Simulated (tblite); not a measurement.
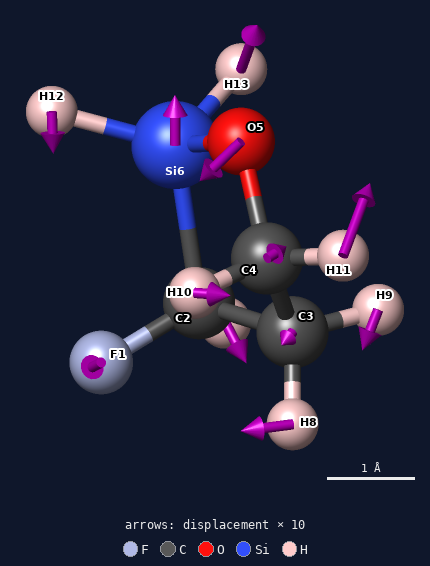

A relaxation of C3H7FOSi. The starting structure is drawn; purple arrows show the displacements, 10 times their true length. The two geometries are superimposed by the best rigid fit.

The picture is a ball-and-stick view, seen from a free direction.

All numbers below come from tblite 0.8.0, GFN2-xTB geometry optimisation, gas phase. 

Which element moves most?

Answer. Hydrogen: up to 0.10 Å, against 0.07 Å for oxygen.

Describe the change and its energy.

Answer. The largest moves after the best rigid fit, 0.10 Å, are those of H atoms. Largest moves by element: H 0.10 Å, O 0.07 Å, Si 0.06 Å, F 0.05 Å, C 0.03 Å. Among the contacts that change: O–Si 1.689 → 1.631 Å, C–Si 1.881 → 1.927 Å, C–F 1.352 → 1.393 Å, H–Si 1.495 → 1.456 Å. Among the angles between lasting bonds that change: C–O–Si 109.4° → 115.2°, Si–C–H 114.5° → 118.5°, H–Si–H 112.9° → 116.8°. After 41 geometry steps the energy has fallen by 4.29 kcal/mol.

Cost: the GFN2-xTB geometry optimisation behind this (13 atoms in its input) took 0.2 s (wall time) on one thread of Arm Neoverse V1, with a peak memory of 0.17 GiB. The host was shared with other jobs.
